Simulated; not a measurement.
# ZrB₂/MoSe₂/Hf, plane by plane

A film of MoSe₂ between ZrB₂ and Hf, with empty space beyond the electrodes. The atoms were relaxed with PBE with D3(BJ) dispersion.

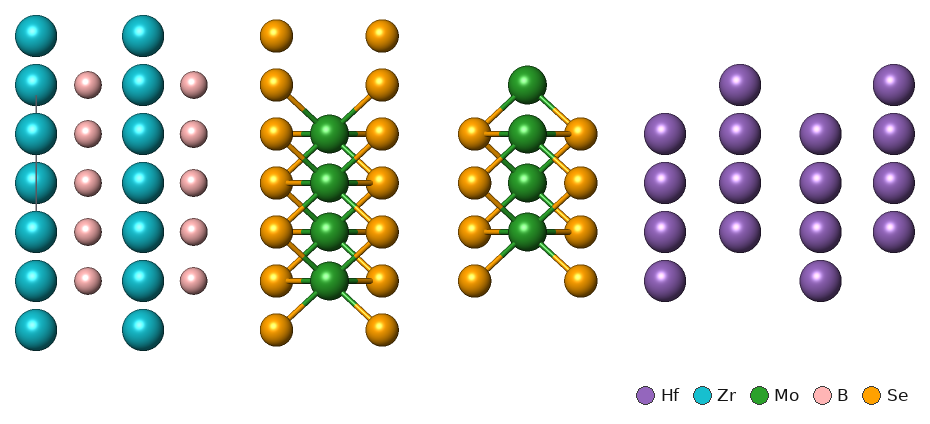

Left to right the picture shows four planes of ZrB₂, six planes that each hold Mo or Se, and four planes of Hf. From its first to its last plane the MoSe₂ film measures 9.88 Å. Next to it the electrodes' nearest planes stand 2.69 Å away on the left and 2.73 Å on the right. To share one net in the plane, the materials are stretched (+) or compressed (−) along the interface: MoSe₂ by −3.6 % and Hf by −0.6 %.

```
plane  atoms  distance to the next (Å)
    1   1 Zr                      1.68
    2    2 B                      1.79
    3   1 Zr                      1.64
    4    2 B                      2.69
    5   1 Se                      1.72
    6   1 Mo                      1.71
    7   1 Se                      3.00
    8   1 Se                      1.71
    9   1 Mo                      1.73
   10   1 Se                      2.73
   11   1 Hf                      2.44
   12   1 Hf                      2.61
   13   1 Hf                      2.38
   14   1 Hf
```

Cost of the run (relaxation of atoms, PBE+D3(BJ), Hf2ZrB2MoSe2, 16 atoms, k-mesh 8×8×1, cutoff 420 eV): 89 s of wall time on 4 threads of Arm Neoverse V1, shared host.
